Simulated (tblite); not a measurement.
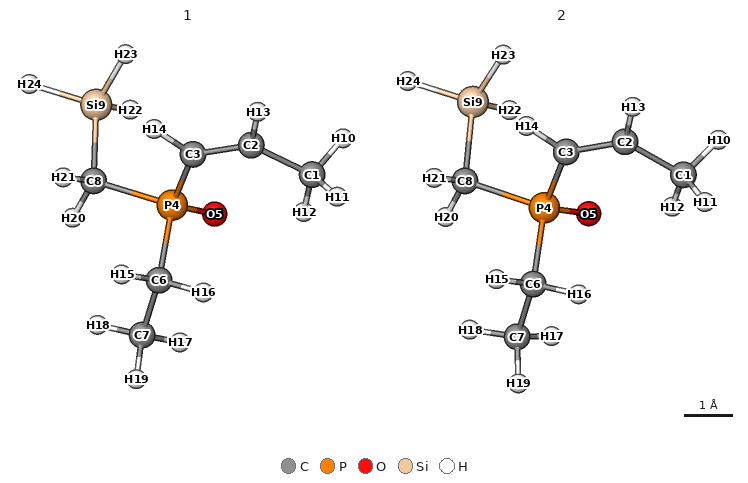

Two geometries of C$_{6}$H$_{15}$OPSi, drawn at one scale. One is the start of a relaxation, the other its converged end. Style: ball-and-stick. Shown at a tilt.

The calculation used tblite 0.8.0, GFN2-xTB geometry optimisation, gas phase. 

**Which geometry has the lower energy?**

Structure 2 is the relaxed one. The atom that moves furthest after the best rigid fit is H19 (0.21 Å). Largest moves by element: H 0.21 Å, C 0.11 Å, O 0.09 Å, Si 0.08 Å, P 0.07 Å. Near-neighbour distances that change, for instance: C8–Si9 1.841 → 1.901 Å, C3–P4 1.769 → 1.818 Å, P4–C6 1.806 → 1.851 Å, P4–O5 1.515 → 1.471 Å. Among the angles between lasting bonds that change: C3–P4–O5 122.7° → 117.0°, P4–C6–C7 114.5° → 109.7°, H22–Si9–H24 106.9° → 110.5°. The energy falls by 27.8 kJ/mol in 69 geometry steps.
